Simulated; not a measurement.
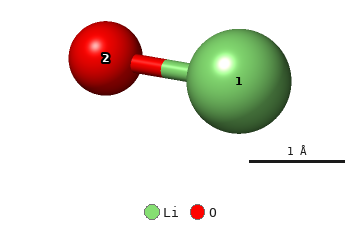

*The input geometry (ball-and-stick view, seen at a tilt; atoms are numbered from 1 in the order of the input). Sticks mark near contacts.*

Bond lengths as drawn: Li–O 1.68 Å.

# Frequency calculation of LiO

The run: frequency calculation of LiO (lithium oxide), multiplicity 2. Method and program: SVWN5/def2-TZVP, UKS.

The geometry was optimised with SVWN5/def2-TZVP. Figures and captions count atoms from 1; the log counts them from 0 in places.

The input:
```yaml
crystal:
  periodic: [false, false, false]
  atoms:
    - {symbol: Li, position_ang: [0.000000, -0.000000, -0.054680]}
    - {symbol: O, position_ang: [-0.000000, 0.000000, 1.620480]}
basis:
  gaussian: {orbitals: def2-TZVP}
magnetization: {spin_polarized: true, initial_magnetization: 1}
hamiltonian: {xc: {name: SVWN5}}
phonons: {temperatures: {t_min: 298.15, t_max: 298.15, t_step: 1}}
```

Run on 1 thread of Arm Neoverse V1, 24 GiB of memory available, shared host.

Launched with:
```bash
dft run molecule.yaml --threads 1 --pin off --max-ram 3480MiB --events-out events.jsonl --progress --plain --runs-dir runs
```

Output:
```
Functional definition: SVWN5
  name "SVWN5"
  exchange = slater_x
  correlation = vwn5_c
280 factors; their error is unknown
mean field evaluation 1: about -2227.4692 eV, gradient 3.4e1 eV
mean field evaluation 2: about -2116.5042 eV, gradient 1.1e2 eV
mean field evaluation 4: about -2231.9666 eV, gradient 1.8e0 eV
mean field evaluation 8: about -2231.9792 eV, gradient 2.7e-2 eV
mean field evaluation 16: about -2231.9775 eV, gradient 3.6e-6 eV
mean field evaluation 32: about -2231.6620 eV, gradient 1.0e-6 eV
mean field -2231.97751281 eV, -82.0236607070 hartree, gradient 5.2e-6 eV, S^2 0.754088; 6 other end points of the search recorded, 0 dependent functions left out
the calculation of the forces begins
reference -2231.97754490 eV, -82.0236618862 hartree; 6, 5 occupied and 39, 40 virtual orbitals, 280 factors
these checks for a lower state are left out or cut short: stability, starts, cluster_reference, orbital_swaps, neighbouring_geometries, increment
280 factors; their error is unknown
mean field -2231.97751281 eV, -82.0236607071 hartree, gradient 4.1e-7 eV, S^2 0.754088; 0 other end points of the search recorded, 0 dependent functions left out
the calculation of the forces begins
reference -2231.97754490 eV, -82.0236618862 hartree; 6, 5 occupied and 39, 40 virtual orbitals, 280 factors
these checks for a lower state are left out or cut short: stability, starts, cluster_reference, orbital_swaps, neighbouring_geometries, increment
280 factors; their error is unknown
mean field evaluation 64: about -2231.9775 eV, gradient 2.7e-5 eV
mean field -2231.97751281 eV, -82.0236607071 hartree, gradient 4.1e-7 eV, S^2 0.754088; 0 other end points of the search recorded, 0 dependent functions left out
the calculation of the forces begins
reference -2231.97754490 eV, -82.0236618862 hartree; 6, 5 occupied and 39, 40 virtual orbitals, 280 factors
these checks for a lower state are left out or cut short: stability, starts, cluster_reference, orbital_swaps, neighbouring_geometries, increment
280 factors; their error is unknown
mean field -2231.97751281 eV, -82.0236607071 hartree, gradient 6.8e-7 eV, S^2 0.754088; 0 other end points of the search recorded, 0 dependent functions left out
the calculation of the forces begins
reference -2231.97754490 eV, -82.0236618862 hartree; 6, 5 occupied and 39, 40 virtual orbitals, 280 factors
these checks for a lower state are left out or cut short: stability, starts, cluster_reference, orbital_swaps, neighbouring_geometries, increment
280 factors; their error is unknown
mean field -2231.97751281 eV, -82.0236607071 hartree, gradient 6.8e-7 eV, S^2 0.754088; 0 other end points of the search recorded, 0 dependent functions left out
the calculation of the forces begins
reference -2231.97754490 eV, -82.0236618862 hartree; 6, 5 occupied and 39, 40 virtual orbitals, 280 factors
these checks for a lower state are left out or cut short: stability, starts, cluster_reference, orbital_swaps, neighbouring_geometries, increment
280 factors; their error is unknown
mean field -2231.97747375 eV, -82.0236592717 hartree, gradient 6.7e-7 eV, S^2 0.754070; 0 other end points of the search recorded, 0 dependent functions left out
the calculation of the forces begins
reference -2231.97750586 eV, -82.0236604516 hartree; 6, 5 occupied and 39, 40 virtual orbitals, 280 factors
these checks for a lower state are left out or cut short: stability, starts, cluster_reference, orbital_swaps, neighbouring_geometries, increment
280 factors; their error is unknown
mean field -2231.97747568 eV, -82.0236593424 hartree, gradient 1.8e-6 eV, S^2 0.754106; 0 other end points of the search recorded, 0 dependent functions left out
the calculation of the forces begins
reference -2231.97750774 eV, -82.0236605208 hartree; 6, 5 occupied and 39, 40 virtual orbitals, 280 factors
these checks for a lower state are left out or cut short: stability, starts, cluster_reference, orbital_swaps, neighbouring_geometries, increment
280 factors; their error is unknown
mean field evaluation 96: about -2231.9788 eV, gradient 5.7e-2 eV
mean field -2231.97751281 eV, -82.0236607071 hartree, gradient 4.1e-7 eV, S^2 0.754088; 0 other end points of the search recorded, 0 dependent functions left out
the calculation of the forces begins
reference -2231.97754490 eV, -82.0236618862 hartree; 6, 5 occupied and 39, 40 virtual orbitals, 280 factors
these checks for a lower state are left out or cut short: stability, starts, cluster_reference, orbital_swaps, neighbouring_geometries, increment
280 factors; their error is unknown
mean field -2231.97751281 eV, -82.0236607071 hartree, gradient 4.1e-7 eV, S^2 0.754088; 0 other end points of the search recorded, 0 dependent functions left out
the calculation of the forces begins
reference -2231.97754490 eV, -82.0236618862 hartree; 6, 5 occupied and 39, 40 virtual orbitals, 280 factors
these checks for a lower state are left out or cut short: stability, starts, cluster_reference, orbital_swaps, neighbouring_geometries, increment
280 factors; their error is unknown
mean field -2231.97751281 eV, -82.0236607071 hartree, gradient 6.8e-7 eV, S^2 0.754088; 0 other end points of the search recorded, 0 dependent functions left out
the calculation of the forces begins
reference -2231.97754490 eV, -82.0236618862 hartree; 6, 5 occupied and 39, 40 virtual orbitals, 280 factors
these checks for a lower state are left out or cut short: stability, starts, cluster_reference, orbital_swaps, neighbouring_geometries, increment
280 factors; their error is unknown
mean field -2231.97751281 eV, -82.0236607071 hartree, gradient 6.8e-7 eV, S^2 0.754088; 0 other end points of the search recorded, 0 dependent functions left out
the calculation of the forces begins
reference -2231.97754490 eV, -82.0236618862 hartree; 6, 5 occupied and 39, 40 virtual orbitals, 280 factors
these checks for a lower state are left out or cut short: stability, starts, cluster_reference, orbital_swaps, neighbouring_geometries, increment
280 factors; their error is unknown
mean field evaluation 128: about -2231.9775 eV, gradient 1.8e-6 eV
mean field -2231.97747568 eV, -82.0236593424 hartree, gradient 1.8e-6 eV, S^2 0.754106; 0 other end points of the search recorded, 0 dependent functions left out
the calculation of the forces begins
reference -2231.97750774 eV, -82.0236605208 hartree; 6, 5 occupied and 39, 40 virtual orbitals, 280 factors
these checks for a lower state are left out or cut short: stability, starts, cluster_reference, orbital_swaps, neighbouring_geometries, increment
280 factors; their error is unknown
mean field -2231.97747375 eV, -82.0236592717 hartree, gradient 6.7e-7 eV, S^2 0.754070; 0 other end points of the search recorded, 0 dependent functions left out
the calculation of the forces begins
reference -2231.97750586 eV, -82.0236604516 hartree; 6, 5 occupied and 39, 40 virtual orbitals, 280 factors
Total energy: -2231.97754490 eV, -82.0236618862 hartree
Atom 0 at     0.000000     0.000000    -0.054680 Å, force    -0.000000     0.000000    -0.000323 eV/Å
Atom 1 at     0.000000     0.000000     1.620480 Å, force     0.000000    -0.000000     0.000323 eV/Å
Dipole moment:    -0.000000     0.000000    -1.298192 e Å
Vibrations: 827.57 cm⁻¹, zero-point energy 0.051303 eV
```

Results in brief:

| quantity | value |
| --- | --- |
| outcome | converged |
| total energy | −82.023662 hartree |
| basis functions | 45 |
| largest force | 0.000 eV/Å |
| ⟨S²⟩ | 0.754 |
| zero-point energy | 0.001885 hartree |
| dipole moment | 6.24 D |
| wavenumbers, lowest and highest | 828 cm⁻¹ |
| wall time | 4.5 s |
| peak memory | 0.087 GiB |
